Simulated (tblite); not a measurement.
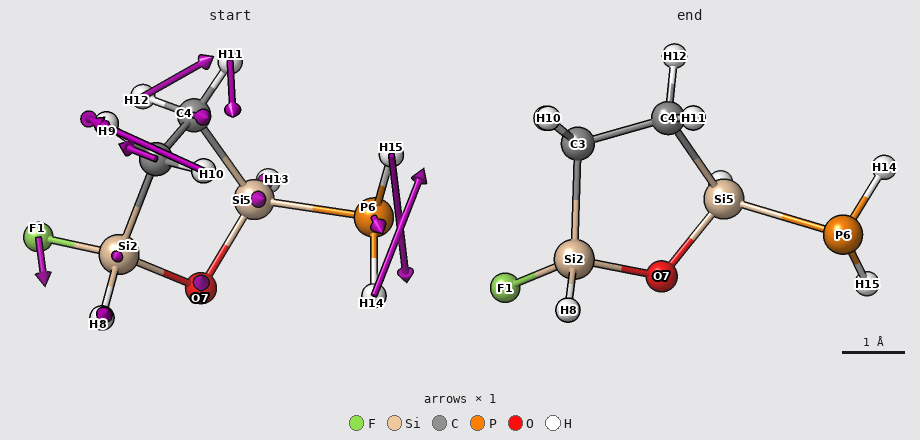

The structure of C2H8FOPSi2 before (left) and after (right) a relaxation, at one scale. The purple arrows give the displacements, at their true length.

Style: ball-and-stick. Shown face on.

The calculation used GFN2-xTB geometry optimisation, gas phase in tblite 0.8.0. 

Q: Summarise the run.

A: The energy falls by 132.6 kJ/mol in 257 geometry steps. The atom that moves furthest after the best rigid fit is H15 (2.73 Å). Largest moves by element: H 2.73 Å, F 0.85 Å, C 0.83 Å, O 0.47 Å, P 0.46 Å, Si 0.43 Å. Some distances before and after: Si2–O7 1.728 → 1.624 Å, P6–H14 1.460 → 1.384 Å, P6–H15 1.454 → 1.383 Å, F1–Si2 1.676 → 1.606 Å. Among the angles between lasting bonds that change: Si5–P6–H15 112.5° → 94.9°, Si2–O7–Si5 101.2° → 118.7°, Si5–P6–H14 109.2° → 94.0°. Among other motions, torsion angles change about C3–C4 by about 85°, Si2–C3 by about 70°, C4–Si5 by about 65°.

Run time: the GFN2-xTB geometry optimisation behind this (15 atoms in its input) took 2.1 s of wall time on one thread of Arm Neoverse V1, with a peak memory of 0.18 GiB. The host was shared, so the time is rough.
